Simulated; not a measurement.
**AlBrClHSi₂ (triplet): density, localisation and related maps**

Input file:

```
crystal:
  periodic: [false, false, false]
  atoms:
    - {symbol: Al, position_ang: [-0.204968, 2.323809, 2.139401]}
    - {symbol: Br, position_ang: [1.873047, 1.808147, 2.918529]}
    - {symbol: Cl, position_ang: [-1.594766, 3.171051, 3.490028]}
    - {symbol: Si, position_ang: [0.018301, 3.058618, -0.298200]}
    - {symbol: Si, position_ang: [-0.891257, 1.020715, 0.077172]}
    - {symbol: H, position_ang: [-0.355232, 4.108647, -1.315021]}
basis:
  gaussian: {orbitals: def2-TZVPD}
magnetization: {spin_polarized: true, initial_magnetization: 2}
hamiltonian: {xc: {name: PBE0}}
output: {forces: true, orbitals: {seedname: orbitals}}
```

Command:

```sh
dft run input.yaml --threads 2 --pin off --max-ram 4350MiB --events-out events.jsonl --progress --plain --runs-dir runs
```

Geometry: B3LYP-D3(BJ)/def2-SVP.

Theory: isolated molecule in a Gaussian basis; Kohn-Sham density functional theory, functional PBE0.

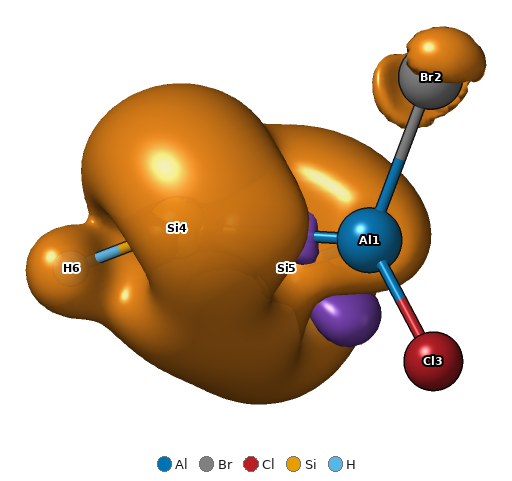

Figure 1. Isosurfaces of the spin density (α minus β) at +0.015 (orange) and −0.015 e/Å³ (purple), seen at an oblique angle.

Question: Which atoms carry the spin?

Answer: The unpaired spin (2 electrons) lies mostly on Si5 (about 0.8), Si4 (about 0.8) and Al1 (about 0.2), in electrons by Hirshfeld's partition.

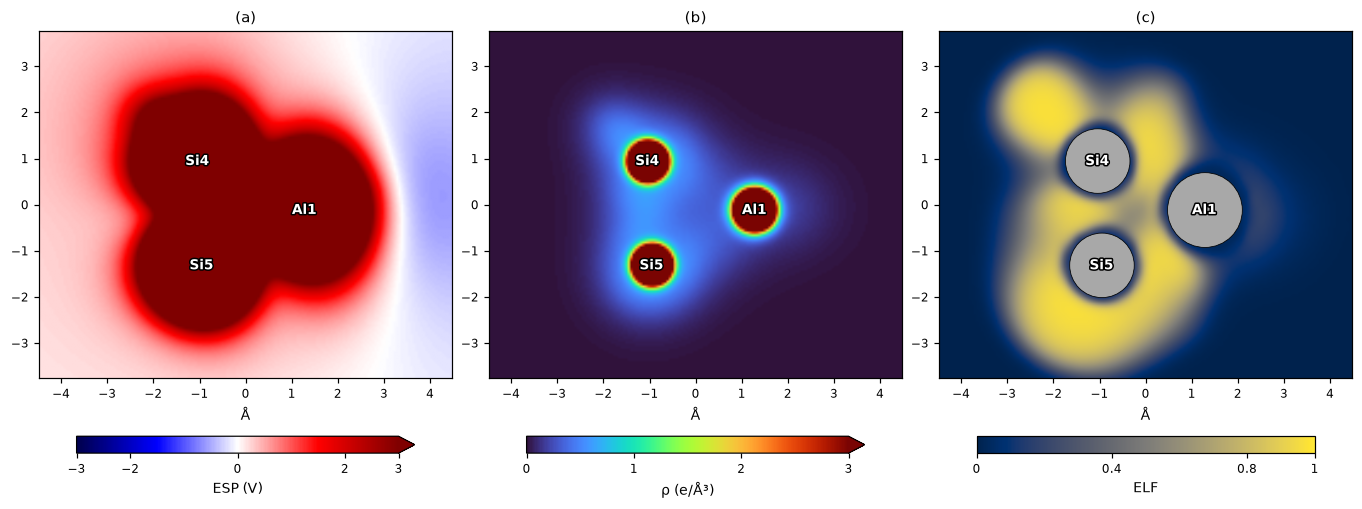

Figure 2. (a) molecular electrostatic potential; (b) total electron density; (c) ELF on the plane of atoms Al1, Si5 and Si4. Grey discs cover the atomic cores in the ELF map.

Question: What does the map show?

Answer:
- The section cuts through Al and Si sites.
- Si–Si (2.26 Å): ρ is about 0.58 e/Å³ halfway; the ELF peaks at about 0.85 between the atoms (a shared electron pair).
- Al–Si (2.53 Å): ρ is about 0.38 e/Å³ halfway, with its minimum of 0.34 e/Å³ about 0.9 Å from Al; the ELF peaks at about 0.85 in the valence shell of Si, 1.2 Å from its nucleus, and is about 0.85 at the midpoint.
- The ELF also peaks beside Si5, away from the bonds: non-bonding electrons, paired or unpaired.
- In this plane, outside the dense part of the molecule, the potential is most negative (−0.6 V) near Cl3, which lies off the plane.

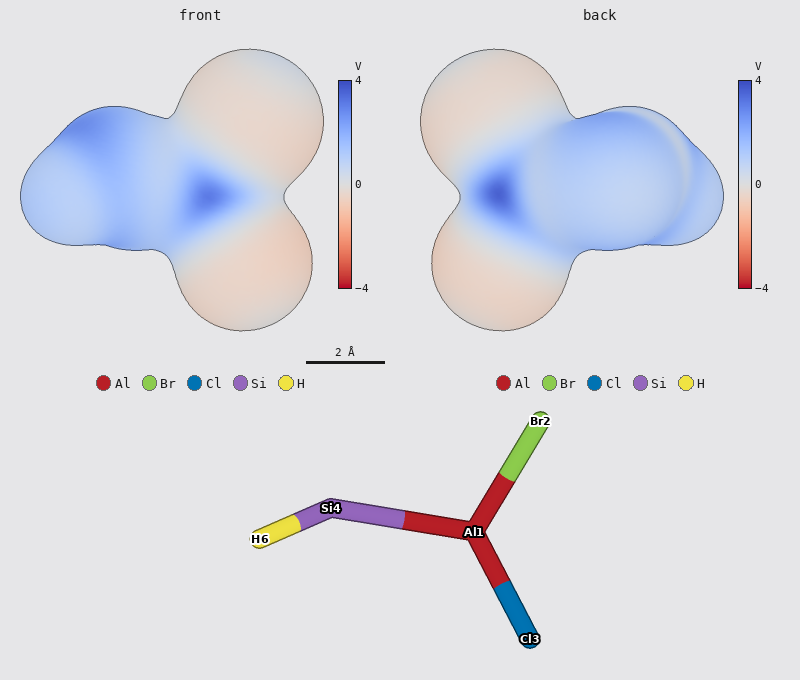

Figure 3. The molecular electrostatic potential painted on the density surface at 0.004 e/bohr³, seen from the front and from behind; red is negative and blue positive. The bare structure is drawn below in the same view.

Question: Where is the surface potential most negative and most positive?

Answer: The most negative region (about −0.6 V, or −14 kcal/mol for a unit charge) lies over Cl3, the most positive (about +3.1 V, or +71 kcal/mol for a unit charge) over Al1. Br2 shows a σ-hole: about +0.3 V, or +7 kcal/mol for a unit charge at the tip opposite its bond, against about −0.3 V, or −7 kcal/mol for a unit charge on its flanks.

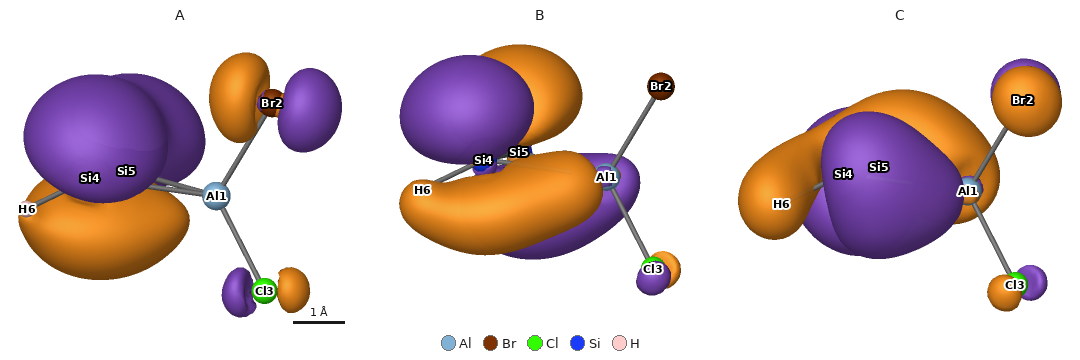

Figure 4. Three frontier orbitals at ±0.08 Å⁻³ᐟ² (orange and purple are the two phases), in no order.

Question: Order the three orbitals by energy and name them. All are α orbitals.

Answer: A is the HOMO−1 (α) (−7.38 eV). Its weight (Hirshfeld) is mainly on Si4 (about 45 %), Si5 (about 35 %) and Br2 (about 10 %). C is the HOMO (α) (−6.35 eV). It lies mainly on Si5 (about 45 %), Si4 (about 30 %) and Al1 (about 15 %). B is the LUMO (α) (−3.27 eV). Its weight (Hirshfeld) is mainly on Si5 (about 45 %), Si4 (about 35 %) and Al1 (about 10 %); π-antibonding (π*) across Si5–Si4.

Question: What is the gap between the highest occupied and lowest empty α orbitals?

Answer: 3.08 eV between the orbital energies.

Timing: the run behind this (6 atoms in its input) took 32 s of wall time on 2 threads of Intel Xeon Platinum 8375C (Ice Lake). The host was shared with other jobs. The program was a development build.
